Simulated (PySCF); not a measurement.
**1-pentyne: a tour of settings**

Aim: see how 1-pentyne (`C#CCCC`) answers to the choice of functional, basis, grid and SCF options.

Computed with PySCF 2.14.0, with density-fitted response routines of our own, on a single molecule in the gas phase. Atoms are numbered from 0 throughout.

### Step 1. Starting geometry

13 atoms, charge 0, multiplicity 1; geometry from: GFN2-xTB.

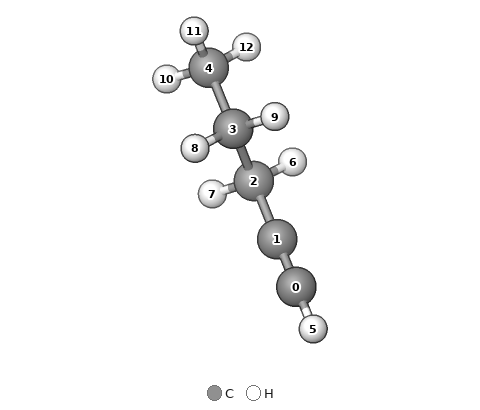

As it starts; carbon grey, hydrogen white, atoms numbered.

### Step 2. Shielding tensors: PBE0/pcSseg-1

The job: settings as JSON, then the geometry in Å.

```
{"job": {"kind": "nmr", "xc": "PBE0", "basis": "pcSseg-1"}, "charge": 0, "multiplicity": 1}
C      2.977140     0.042218    -0.350380
C      1.811414    -0.217745    -0.420729
C      0.395025    -0.512289    -0.488577
C     -0.418599     0.423455     0.412062
C     -1.906652     0.106284     0.336193
H      4.001724     0.259491    -0.297434
H      0.060628    -0.408158    -1.525514
H      0.234118    -1.550725    -0.182700
H     -0.071579     0.321219     1.442900
H     -0.245246     1.457389     0.105039
H     -2.097048    -0.917314     0.653309
H     -2.473302     0.774441     0.980583
H     -2.272010     0.222221    -0.682479
```

Method: GIAO PBE0/pcSseg-1 NMR shielding, non-relativistic, gas phase.

On the command line:

```bash
> OMP_NUM_THREADS=1 python probes_run.py task.json out
```

This one command runs all jobs of the session in turn.

Output:

```text
coarse grid: 10392 points
cycle   1  E = -194.9331204383  dE =  4.492e-01  |g| = 3.993e-01  |ddm| = 3.270e+00
cycle   2  E = -194.9401386377  dE = -7.018e-03  |g| = 3.709e-01  |ddm| = 9.009e-01
cycle   3  E = -194.9761459329  dE = -3.601e-02  |g| = 3.727e-02  |ddm| = 3.608e-01
cycle   4  E = -194.9763156569  dE = -1.697e-04  |g| = 2.612e-02  |ddm| = 4.736e-02
cycle   5  E = -194.9764586901  dE = -1.430e-04  |g| = 1.028e-02  |ddm| = 2.261e-02
cycle   6  E = -194.9764838349  dE = -2.514e-05  |g| = 1.987e-03  |ddm| = 8.644e-03
cycle   7  E = -194.9764848728  dE = -1.038e-06  |g| = 1.819e-04  |ddm| = 1.716e-03
final grid: 99016 points
cycle   8  E = -195.0085723123  dE = -2.946e-05  |g| = 6.782e-03  |ddm| = 3.435e-02
cycle   9  E = -195.0085693018  dE =  3.010e-06  |g| = 7.644e-03  |ddm| = 1.255e-02
cycle  10  E = -195.0085839500  dE = -1.465e-05  |g| = 1.486e-03  |ddm| = 6.547e-03
cycle  11  E = -195.0085844833  dE = -5.333e-07  |g| = 3.173e-04  |ddm| = 1.179e-03
cycle  12  E = -195.0085845061  dE = -2.286e-08  |g| = 8.929e-05  |ddm| = 3.043e-04
cycle  13  E = -195.0085845082  dE = -2.007e-09  |g| = 1.070e-05  |ddm| = 9.055e-05
cycle  14  E = -195.0085845082  dE = -2.348e-11  |g| = 3.097e-06  |ddm| = 1.120e-05
converged SCF energy = -195.0085845082

GIAO shielding tensors (ppm)
atom      isotropic    diamagn.    paramagn.     s11        s22        s33       span
  0 C      112.684     257.400    -144.716     41.011     43.075    253.964    212.952
  1 C       97.678     259.252    -161.574     -6.039      2.262    296.810    302.849
  2 C      163.291     249.437     -86.146    147.284    161.354    181.234     33.950
  3 C      158.314     247.598     -89.284    144.781    158.106    172.053     27.272
  4 C      169.872     246.309     -76.436    158.845    163.135    187.636     28.791
  5 H       30.373      34.095      -3.721     25.215     25.238     40.667     15.451
  6 H       29.576      29.027       0.549     24.494     29.728     34.506     10.012
  7 H       29.580      29.031       0.549     24.494     29.735     34.511     10.017
  8 H       30.058      31.064      -1.007     25.499     29.888     34.785      9.286
  9 H       30.059      31.063      -1.004     25.507     29.883     34.786      9.279
 10 H       30.846      29.255       1.591     26.739     29.049     36.751     10.012
 11 H       30.456      28.235       2.221     25.954     27.691     37.722     11.768
 12 H       30.842      29.248       1.594     26.737     29.036     36.752     10.015
```

Run time: 9.6 s. Hardware: 1 thread of Arm Neoverse V1, shared host; peak memory 0.59 GiB.

Shifts follow as δ = σ(reference) − σ, with reference shieldings (ppm) from runs at the same level and on the same kind of geometry: 1H TMS 31.72, 13C TMS 186.9. The references are single molecules in the gas phase. Atoms listed in one row are averaged.

```tsv
atoms	environment	σ (ppm)	δ (ppm)	δ scaled to CDCl3
C1	alkyne carbon	97.7	89.2	85.2
C0	terminal alkyne carbon	112.7	74.2	70.5
C3	sp3 CH2	158.3	28.6	26.0
C2	propargylic sp3 CH2	163.3	23.6	21.2
C4	methyl carbon	169.9	17.1	14.7
H6, H7	hydrogen on a propargylic sp3 CH2	29.58	2.14	2.12
H8, H9	hydrogen on an sp3 CH2	30.06	1.66	1.67
H5	hydrogen on a terminal alkyne carbon	30.37	1.34	1.37
H10, H11, H12	hydrogen on a methyl carbon	30.71	1.00	1.05
```

The scaled column applies a straight-line fit of computed shieldings to shifts measured in CDCl3 (root-mean-square error 0.16 ppm for H, 1.9 ppm for C).

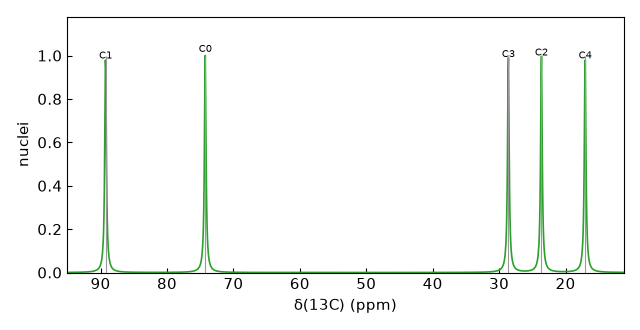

13C lines at the computed shifts, without couplings. Lines are broadened to a width of 0.29 ppm (Lorentzian).

Charges from the same density, by scheme (e):

```tsv
atoms	Mulliken	IAO	Hirshfeld	ESP fit
C0	-0.39	-0.26	-0.13	-0.53
C1	0.18	-0.02	-0.04	0.02
C2	-0.17	-0.27	-0.05	-0.07
C3	-0.29	-0.24	-0.06	0.25
C4	-0.27	-0.42	-0.12	-0.39
```

ESP fit charges:

C0 -0.53; C1 0.02; C2 -0.07; C3 0.25; C4 -0.39; H5 0.33; H6 0.08; H7 0.08; H8 -0.02; H9 -0.02; H10 0.09; H11 0.10; H12 0.09

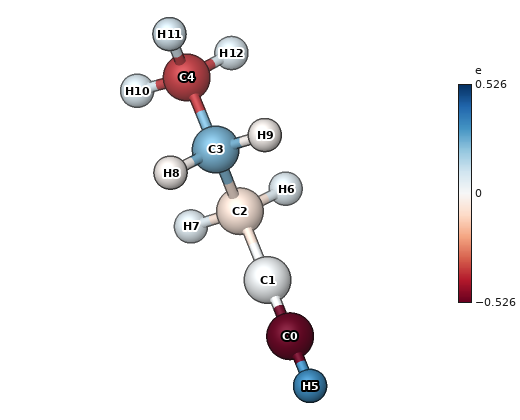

ESP fit charges, as colours on the atoms.

Mayer bond orders: C0–C1 2.53, C1–C2 1.11, C2–C3 1.03, C3–C4 1.07.

### Step 3. Ultraviolet spectrum: PBE0/def2-SVPD

Same as in step 2 but for these lines:

```diff
@@ -1,2 +1,2 @@
-{"job": {"kind": "nmr", "xc": "PBE0", "basis": "pcSseg-1"}, "charge": 0, "multiplicity": 1}
+{"job": {"kind": "uv", "xc": "PBE0", "basis": "def2-SVPD", "nstates": 6, "ntriplets": 2}, "charge": 0, "multiplicity": 1}
 C      2.977140     0.042218    -0.350380
```

With the program's defaults for keys left out, this is: TDDFT PBE0/def2-SVPD, vertical, gas phase, core orbitals frozen in the response.

Output:

```text
coarse grid: 10392 points
cycle   1  E = -194.8282781769  dE =  4.040e-01  |g| = 3.776e-01  |ddm| = 8.423e+00
cycle   2  E = -194.8344278081  dE = -6.150e-03  |g| = 3.518e-01  |ddm| = 2.098e+00
cycle   3  E = -194.8684165373  dE = -3.399e-02  |g| = 3.364e-02  |ddm| = 7.114e-01
cycle   4  E = -194.8685456720  dE = -1.291e-04  |g| = 2.490e-02  |ddm| = 1.006e-01
cycle   5  E = -194.8686816856  dE = -1.360e-04  |g| = 9.486e-03  |ddm| = 4.853e-02
cycle   6  E = -194.8687033012  dE = -2.162e-05  |g| = 1.965e-03  |ddm| = 1.451e-02
cycle   7  E = -194.8687043600  dE = -1.059e-06  |g| = 1.746e-04  |ddm| = 4.635e-03
final grid: 99016 points
cycle   8  E = -194.9001941838  dE = -2.984e-05  |g| = 6.501e-03  |ddm| = 1.672e-01
cycle   9  E = -194.9001914965  dE =  2.687e-06  |g| = 7.284e-03  |ddm| = 2.509e-02
cycle  10  E = -194.9002051841  dE = -1.369e-05  |g| = 1.436e-03  |ddm| = 1.057e-02
cycle  11  E = -194.9002056990  dE = -5.150e-07  |g| = 2.867e-04  |ddm| = 2.185e-03
cycle  12  E = -194.9002057182  dE = -1.918e-08  |g| = 7.970e-05  |ddm| = 6.758e-04
cycle  13  E = -194.9002057199  dE = -1.684e-09  |g| = 1.142e-05  |ddm| = 2.313e-04
cycle  14  E = -194.9002057199  dE = -3.212e-11  |g| = 2.554e-06  |ddm| = 2.989e-05
converged SCF energy = -194.9002057199

Static polarisability (au): isotropic 59.474, principal 47.523 50.859 80.042

Singlet excitations
state   eV       nm        f      main configurations
  1   6.7642    183.3   0.00004   H->L+1 0.34, H-1->L+3 0.21, H-1->L+2 0.20
  2   7.0130    176.8   0.00697   H-1->L+1 0.41, H->L 0.26, H->L+2 0.17
  3   7.0252    176.5   0.00009   H->L+1 0.61, H-1->L 0.17, H-1->L+2 0.10
  4   7.4083    167.4   0.02263   H->L 0.62, H->L+3 0.29
  5   7.4325    166.8   0.02086   H-1->L 0.53, H-1->L+3 0.42
  6   8.0436    154.1   0.03338   H->L+2 0.50, H->L+3 0.34, H->L 0.10

Triplet excitations (Tamm-Dancoff, eV): 5.4693 6.0101
```

It took 14 s on 1 thread of Arm Neoverse V1, shared host; peak memory 0.75 GiB.

The orbitals next to the gap, with their largest atomic shares:

```tsv
orbital	eV	atoms
HOMO−3	-9.99	C3 28 %, C4 24 %, C2 10 %
HOMO−2	-9.64	C3 28 %, C4 19 %, H8 12 %
HOMO−1	-7.70	C0 42 %, C1 39 %, C2 8 %
HOMO	-7.68	C0 41 %, C1 38 %, C2 7 %
LUMO	0.70	C4 18 %, C2 14 %, C3 11 %
LUMO+1	1.35	C0 31 %, C1 29 %, H5 12 %
LUMO+2	1.39	C0 18 %, C4 16 %, C1 15 %
```

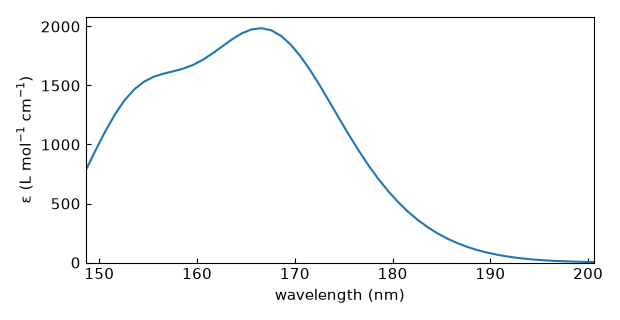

Absorption spectrum: each of the 6 states is a Gaussian band of 0.4 eV half-width at 1/e. Beyond the last state computed it falls off for lack of states.

Ground-state properties from the same run:

```tsv
property	computed
dipole moment (D)	0.88
polarisability (Å³)	8.81
HOMO–LUMO gap (eV)	8.39
−ε(HOMO) (eV)	7.68
```

### Step 4. TDDFT and polarisability: PBE0/6-311G**

Same as in step 3 but for these lines:

```diff
@@ -1,2 +1,2 @@
-{"job": {"kind": "uv", "xc": "PBE0", "basis": "def2-SVPD", "nstates": 6, "ntriplets": 2}, "charge": 0, "multiplicity": 1}
+{"job": {"kind": "uv", "xc": "PBE0", "basis": "6-311G**", "nstates": 25, "ntriplets": 5, "tda": true, "grid": 0, "scf": {"max_cycle": 64}}, "charge": 0, "multiplicity": 1}
 C      2.977140     0.042218    -0.350380
```

With the program's defaults for keys left out, this is: TDA PBE0/6-311G**, vertical, gas phase, core orbitals frozen in the response.

Output:

```text
final grid: 10392 points
cycle   1  E = -195.0415994323  dE =  4.512e-01  |g| = 4.065e-01  |ddm| = 2.924e+00
cycle   2  E = -195.0485749448  dE = -6.976e-03  |g| = 3.825e-01  |ddm| = 6.601e-01
cycle   3  E = -195.0864630057  dE = -3.789e-02  |g| = 3.797e-02  |ddm| = 3.021e-01
cycle   4  E = -195.0866026572  dE = -1.397e-04  |g| = 2.950e-02  |ddm| = 4.723e-02
cycle   5  E = -195.0867857952  dE = -1.831e-04  |g| = 1.117e-02  |ddm| = 2.240e-02
cycle   6  E = -195.0868154105  dE = -2.962e-05  |g| = 1.939e-03  |ddm| = 7.744e-03
cycle   7  E = -195.0868163750  dE = -9.645e-07  |g| = 2.253e-04  |ddm| = 1.667e-03
cycle   8  E = -195.0868163852  dE = -1.024e-08  |g| = 9.757e-05  |ddm| = 2.113e-04
cycle   9  E = -195.0868163875  dE = -2.252e-09  |g| = 8.601e-06  |ddm| = 7.448e-05
cycle  10  E = -195.0868163875  dE = -1.978e-11  |g| = 1.680e-06  |ddm| = 1.092e-05
converged SCF energy = -195.0868163875

Static polarisability (au): isotropic 52.867, principal 40.064 43.205 75.333

Singlet excitations
state   eV       nm        f      main configurations
  1   6.8653    180.6   0.00001   H-1->L 0.36, H->L+1 0.34, H-1->L+2 0.27
  2   7.1278    173.9   0.00591   H-1->L+1 0.44, H->L 0.34, H->L+2 0.19
  3   7.1385    173.7   0.00113   H->L+1 0.62, H-1->L 0.22, H-1->L+2 0.12
  4   8.0154    154.7   0.01790   H->L 0.53, H->L+2 0.37
  5   8.0667    153.7   0.00051   H-1->L+2 0.52, H-1->L 0.40
  6   8.8130    140.7   0.00839   H->L+4 0.59, H->L+3 0.30, H->L+6 0.08
  7   8.8208    140.6   0.00812   H-1->L+4 0.61, H-1->L+3 0.27, H-1->L+6 0.09
  8   9.0034    137.7   0.04189   H->L+3 0.56, H->L+4 0.28
  9   9.0390    137.2   0.01970   H-1->L+3 0.51, H-1->L+4 0.24, H->L+5 0.19
 10   9.0607    136.8   0.00148   H->L+5 0.76, H-1->L+3 0.13
 11   9.0676    136.7   0.04462   H-1->L+5 0.81, H-1->L+1 0.08
 12   9.4697    130.9   0.01854   H->L+6 0.88, H->L+4 0.08
 13   9.4984    130.5   0.01221   H-2->L 0.53, H-1->L+6 0.40
 14   9.5092    130.4   0.00000   H-1->L+6 0.48, H-2->L 0.43
 15   9.8974    125.3   0.05341   H-3->L 0.92
 16  10.0784    123.0   0.17024   H-2->L+1 0.76
 17  10.1814    121.8   0.00030   H-2->L+2 0.91
 18  10.2324    121.2   0.00665   H-4->L 0.82, H-2->L+1 0.10
 19  10.3490    119.8   0.00820   H-3->L+1 0.86
 20  10.4554    118.6   0.38228   H->L+7 0.37, H-3->L+2 0.17, H-1->L+9 0.10
 21  10.5306    117.7   0.04193   H->L+7 0.47, H-3->L+2 0.22, H-1->L+7 0.10
 22  10.5348    117.7   0.00729   H-1->L+7 0.81
 23  10.6247    116.7   0.13224   H-3->L+2 0.49, H-1->L+9 0.20, H-1->L+8 0.11
 24  10.6350    116.6   0.00281   H-4->L+1 0.43, H->L+8 0.22, H->L+9 0.17
 25  10.7115    115.7   0.00024   H-4->L+1 0.43, H->L+8 0.28, H->L+9 0.25

Triplet excitations (Tamm-Dancoff, eV): 5.5031 6.0636 6.0686 6.8690 7.8679
```

Wall time 9.8 s (1 thread of Arm Neoverse V1, shared host); peak memory 0.59 GiB.

A normal end doesn't make this result sound: grid level 0 is too coarse. Its HOMO lies at -7.58 eV, against -7.68 eV in step 3 (PBE0/def2-SVPD), a different level, so the two don't compare directly.

### Step 5. NMR shieldings: PBE0/aug-cc-pVDZ

Same as in step 4 but for these lines:

```diff
@@ -1,2 +1,2 @@
-{"job": {"kind": "uv", "xc": "PBE0", "basis": "6-311G**", "nstates": 25, "ntriplets": 5, "tda": true, "grid": 0, "scf": {"max_cycle": 64}}, "charge": 0, "multiplicity": 1}
+{"job": {"kind": "nmr", "xc": "PBE0", "basis": "aug-cc-pVDZ", "pop": false, "scf": {"conv": 1e-08}}, "charge": 0, "multiplicity": 1}
 C      2.977140     0.042218    -0.350380
```

With the program's defaults for keys left out, this is: GIAO PBE0/aug-cc-pVDZ NMR shielding, non-relativistic, gas phase.

Output:

```text
final grid: 99016 points
cycle   1  E = -195.0099110872  dE =  4.692e-01  |g| = 3.760e-01  |ddm| = 1.622e+01
cycle   2  E = -195.0151091736  dE = -5.198e-03  |g| = 3.561e-01  |ddm| = 2.578e+00
cycle   3  E = -195.0506946123  dE = -3.559e-02  |g| = 3.076e-02  |ddm| = 1.188e+00
cycle   4  E = -195.0508273937  dE = -1.328e-04  |g| = 2.079e-02  |ddm| = 1.207e-01
cycle   5  E = -195.0509215241  dE = -9.413e-05  |g| = 8.604e-03  |ddm| = 5.598e-02
cycle   6  E = -195.0509390197  dE = -1.750e-05  |g| = 2.088e-03  |ddm| = 2.525e-02
cycle   7  E = -195.0509402099  dE = -1.190e-06  |g| = 1.788e-04  |ddm| = 7.782e-03
cycle   8  E = -195.0509402173  dE = -7.382e-09  |g| = 6.744e-05  |ddm| = 5.766e-04
converged SCF energy = -195.0509402173

GIAO shielding tensors (ppm)
atom      isotropic    diamagn.    paramagn.     s11        s22        s33       span
  0 C      132.260     250.269    -118.009     70.400     70.705    255.674    185.274
  1 C      114.568     269.691    -155.123     20.076     28.054    295.574    275.499
  2 C      173.650     219.106     -45.456    157.651    171.075    192.223     34.573
  3 C      168.372     206.593     -38.221    154.013    167.586    183.517     29.504
  4 C      181.243     208.085     -26.842    171.553    174.458    197.718     26.165
  5 H       30.597      33.118      -2.521     25.533     25.614     40.646     15.113
  6 H       29.544      24.282       5.262     24.583     29.845     34.204      9.621
  7 H       29.548      24.289       5.259     24.582     29.852     34.209      9.627
  8 H       30.012      27.881       2.132     25.534     30.004     34.499      8.965
  9 H       30.014      27.890       2.124     25.544     29.998     34.500      8.956
 10 H       30.939      26.322       4.617     27.072     29.150     36.596      9.523
 11 H       30.569      27.557       3.011     26.254     27.954     37.498     11.244
 12 H       30.936      26.333       4.603     27.071     29.138     36.598      9.526
```

It took 16 s on 1 thread of Arm Neoverse V1, shared host; peak memory 0.71 GiB.

This run: δ C1 82.8, C0 65.2, C3 29.0, C2 23.8, H6 2.31, H8 1.85 ppm (means over like atoms).

[end of part 1 of 2]
